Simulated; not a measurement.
# GeBr5: what a guessed cell relaxes into

The task: take a trial cell of GeBr5 to zero force and stress.

Program: an electronic-structure code. Level of theory: DFT PBE, scalar-relativistic, plane waves, PAW. These are calculated values, not measurements.

## (1) The starting structure

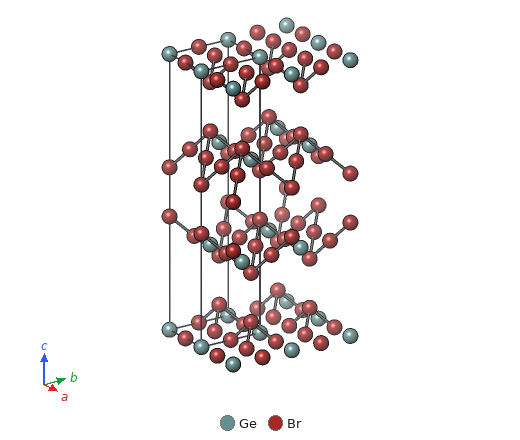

Start, viewed slightly off an axis; germanium teal, bromine red. 2×2×1 cells are drawn. Atoms on the faces are drawn again on the opposite ones. The cell drawn here is the conventional one.

Structure file:

```
CELL_PARAMETERS angstrom
3.06963 1.77225 6.28179
-3.06963 1.77225 6.28179
0.00000 -3.54450 6.28179
ATOMIC_POSITIONS crystal
Ge 0.00000 0.00000 0.00000
Br 0.58894 0.58894 0.58894
Br 0.41106 0.41106 0.41106
Br 0.50000 0.50000 0.00000
Br 0.00000 0.50000 0.50000
Br 0.50000 0.00000 0.50000
```

A structure generator made this guess: random cell by space group and Wyckoff sites (R-3m, No. 166). The dimensions are guesses.

## (2) Probe: one point on a coarse mesh

input.yaml reads:

```yaml
crystal:
  lattice:
    - [3.06962994, 1.77225167, 6.28178766]
    - [-3.06962994, 1.77225167, 6.28178766]
    - [0.0, -3.54450335, 6.28178766]
  atoms:
    - { symbol: Ge, position: [0.0, 0.0, 0.0] }
    - { symbol: Br, position: [0.5889376, 0.5889376, 0.5889376] }
    - { symbol: Br, position: [0.4110624, 0.4110624, 0.4110624] }
    - { symbol: Br, position: [0.5, 0.5, 0.0] }
    - { symbol: Br, position: [0.0, 0.5, 0.5] }
    - { symbol: Br, position: [0.5, 0.0, 0.5] }
basis:
  ecutwfc: 420
kpoints:
  mp_grid: { grid: [3, 3, 3] }
hamiltonian:
  xc: pbe
scf:
  occupations: { method: gaussian, width: 0.1 }
  lower_state_search: "off"
output:
  forces: true
  stress: true
  eigenvalues: true
```

Started as:

```
$ dft run input.yaml --threads 1 --pin off --max-ram 2560MiB --backend cpu --events-out ev --progress --plain --runs-dir out
```

Log (excerpt; [...] marks lines left out):

```text
Warning: RAYON_NUM_THREADS=1 ignored (pool sized by the plan → 1); use --threads N
[...]
Pseudopotentials: kind: paw
Pseudopotential: Ge, paw, valence charge 14, recommended cutoff 420 eV (normal), Ge.paw
Pseudopotential: Br, paw, valence charge 7, recommended cutoff 420 eV (normal), Br.paw
Functional definition: PBE
[...]
Crystal: 6 atoms, lattice volume = 205.043 Å³
Basis set: ecut = 420 eV, 3963 PW (Γ), exchange–correlation on 100×100×100 points (8 copies of the dense FFT grid, shifted against one another)
Bands: 31, of which v1, the nominal top of the filled ones, is band 25 counted from 1 (24 counted from 0)
Symmetry: 12 space group operations
Space group: R-3m (ITA 166), of the structure as read, at distance tolerance 5.9e-5 Å
[...]
SCF converged after 10 iterations
Free energy (F): -18201.582334 eV
[...]
E sigma→0 (E₀):  -18201.557137 eV
Entropy (-TS):   -0.050394 eV (-8.399 meV/atom)
Fermi energy:    4.484019 eV
[...]
--- Forces (eV/Å), atoms counted from 1 ---
  atom   1  Ge     0.00000000     0.00000000     0.00000000
  atom   2  Br     0.00000000     0.00000000    -7.72919712
  atom   3  Br     0.00000000    -0.00000000     7.72919712
  atom   4  Br    -0.00000000    -0.00000000    -0.00000000
  atom   5  Br    -0.00000000     0.00000000    -0.00000000
  atom   6  Br    -0.00000000     0.00000000    -0.00000000
[...]
--- Stress (GPa, compression-positive) ---
       19.023071      -0.000000      -0.000000
       -0.000000      19.023071       0.000000
       -0.000000       0.000000      17.921074
  P = ⅓ Tr σ = 18.6557 GPa (186.557 kbar)
--- Band table (eV; the first three rows and the last of 6) ---
[...]
```

It took 1.6 s on 1 thread of AMD EPYC 9R45 (Zen 5), shared host; peak memory 0.48 GiB.

The probe gives pressure 18.7 GPa, largest force 7.73 eV/Å, gap on this mesh none (metal). A guess like this is first relaxed loosely on the coarse mesh.

(Part 1 of 4 ends here.)
